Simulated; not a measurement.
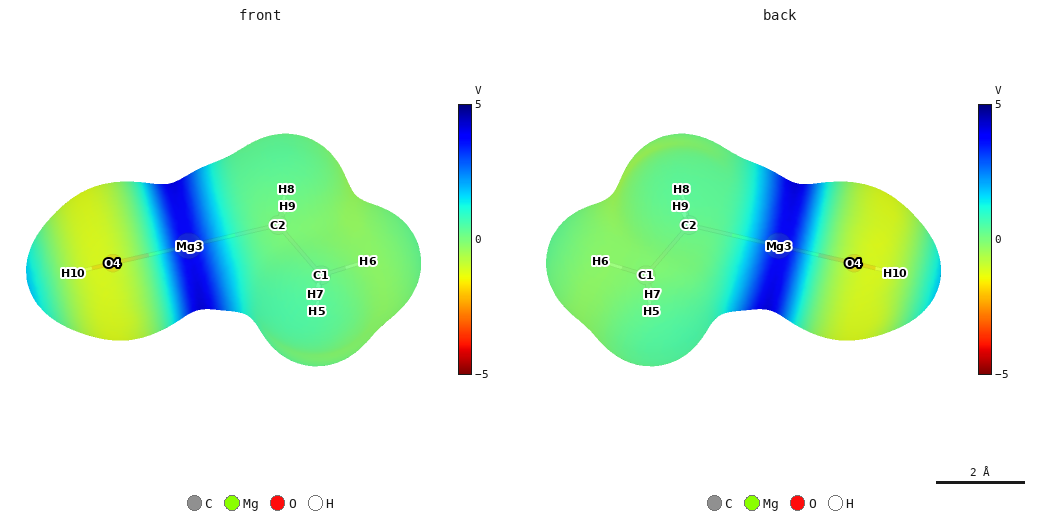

Figure 1: C$_{2}$H$_{6}$MgO (SMILES C[CH2][Mg][OH]). The electrostatic potential painted on the density surface at 0.002 e/bohr³, seen from the front and from behind; red is negative and blue positive.

Geometry: PBE0-D4/def2-TZVP.

Computed with an electronic-structure code, RKS PBE0-D4/def2-TZVPP.

```xyz
10

C    -1.3419    0.7595    0.3687
C    -0.4142   -0.4289    0.6298
Mg    1.3237   -0.5312   -0.5282
O     2.7928   -0.6237   -1.5019
H    -1.7034    0.7800   -0.6639
H    -2.2303    0.7457    1.0118
H    -0.8430    1.7173    0.5447
H    -0.1127   -0.4372    1.6846
H    -0.9657   -1.3664    0.4865
H     3.5779   -0.6665   -2.0291
```

Where is the surface potential most negative and most positive?

The most negative region (about −1.2 V) lies over O4, the most positive (about +4.1 V) over Mg3. O4 is a likely acceptor of a hydrogen bond.

The PBE0-D4/def2-TZVPP single point behind this (10 atoms in its input) needed 1.7 s (wall time) on 4 threads of Arm Neoverse V1. The host was shared with other jobs. The program was a development build.
